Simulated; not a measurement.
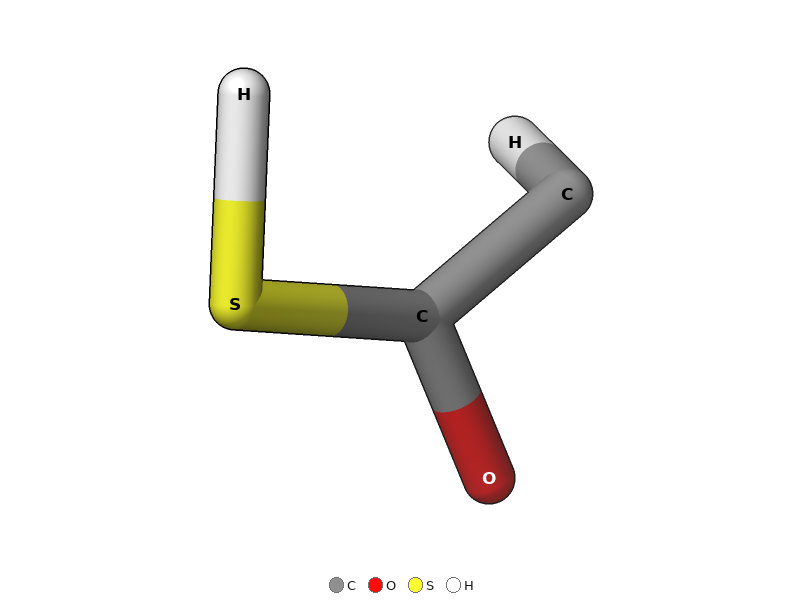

Rendered structure (stick style).

The geometry was computed by an optimisation with PBE0-D4/def2-TZVP. No frequency run is at hand to confirm it as a minimum.

What does the picture show?

It has 6 atoms: 2 carbon, 2 hydrogen, 1 oxygen and 1 sulfur (C₂H₂OS). This geometry has C1 symmetry. Coordination, clear cases only: 1 C bent; 1 S bent.

More results for the same structure follow; atom numbers are the same in all pictures, views and colours differ.

Electronic properties

No frequency run is at hand to confirm it as a minimum. Level of theory: RKS PBE0-D4/def2-TZVPP.

**What is the LUMO energy (Kohn–Sham orbital)?**

−1.91 eV.

**What is the HOMO energy (Kohn–Sham orbital)?**

−7.01 eV.

Charges

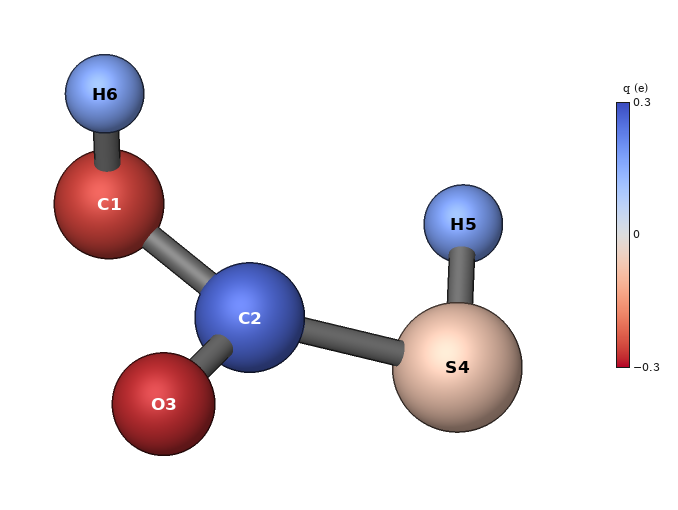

Atoms are coloured by their Mulliken charges. No frequency run is at hand to confirm it as a minimum. Method: RKS PBE0-D4/def2-TZVP.

**Which atom carries the highest charge (most positive or least negative)?**

C2 (0.26 e).

**And the lowest?**

O3 (−0.28 e).

List the Mulliken charges.

```tsv
atom	value (e)
C1	−0.26
C2	0.26
O3	−0.28
S4	−0.07
H5	0.17
H6	0.17
```

Dipole moment

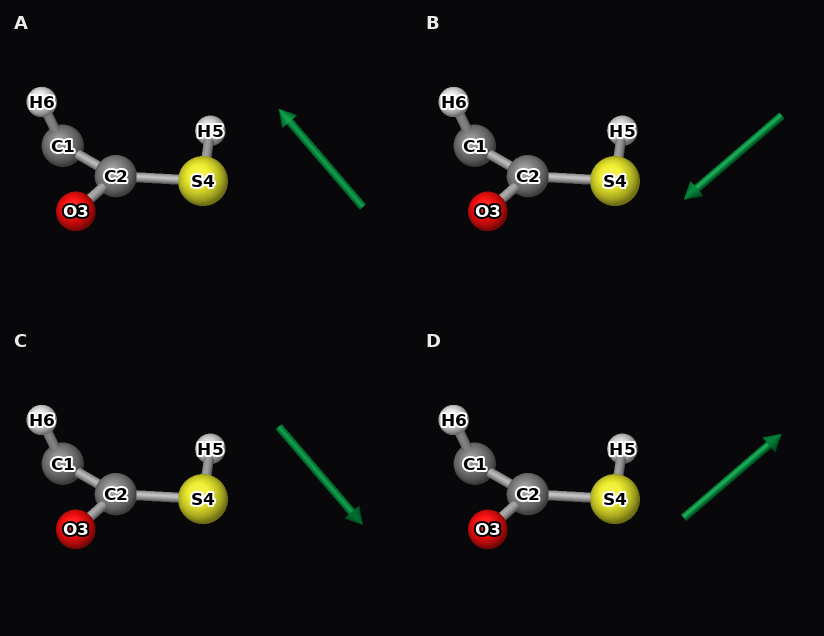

The same molecule four times, each with an arrow. No frequency run is at hand to confirm it as a minimum. Method: RKS PBE0-D4/def2-TZVP.

**Which arrow points along the dipole moment, from the negative to the positive end?**

D. The dipole moment is 3.35 D; it points from the side of O3 to the side of H5 (the outermost atoms at the two ends).

Mulliken values depend strongly on the basis set and can even reverse the polarity of a bond.

Wall times with 6 atoms in the input: PBE0-D4/def2-TZVPP, 1.9 s; PBE0-D4/def2-TZVP, 32 s. They ran on 2 threads of Arm Neoverse V2. Launch command: `dft run in.yaml --threads 2 --pin off --events-out ev --progress --plain --max-ram 4352MiB`. Each time covers all that its run computed. The hosts were shared, so the times are rough. The program was a development build.
